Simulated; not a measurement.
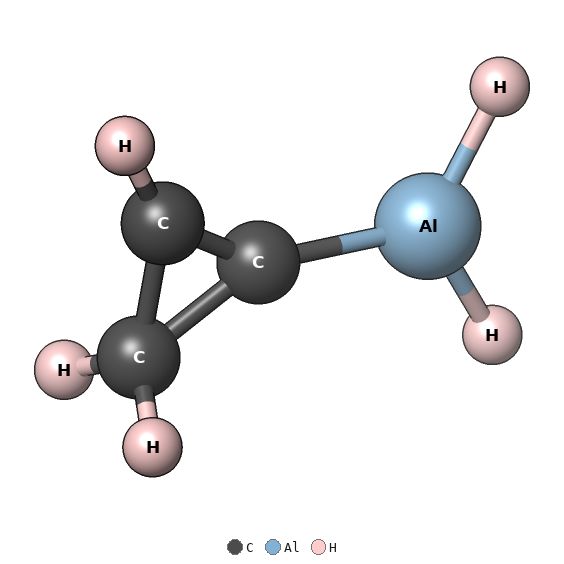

Computed geometry: PBE0-D4/def2-TZVP optimisation. No frequency run is at hand to confirm it as a minimum. Level of theory: RKS PBE0-D4/def2-TZVPP.

Question: What is the LUMO energy (Kohn–Sham orbital)?

Answer: −1.92 eV.

Question: What is the dispersion correction?

Answer: −12.7 kJ/mol.

Question: Estimate the HOMO energy (Kohn–Sham orbital).

Answer: −7.34 eV.

The PBE0-D4/def2-TZVPP run behind this (9 atoms in its input) needed 2.5 s on 2 threads of Arm Neoverse V2. The host was shared, and the program was a development build.
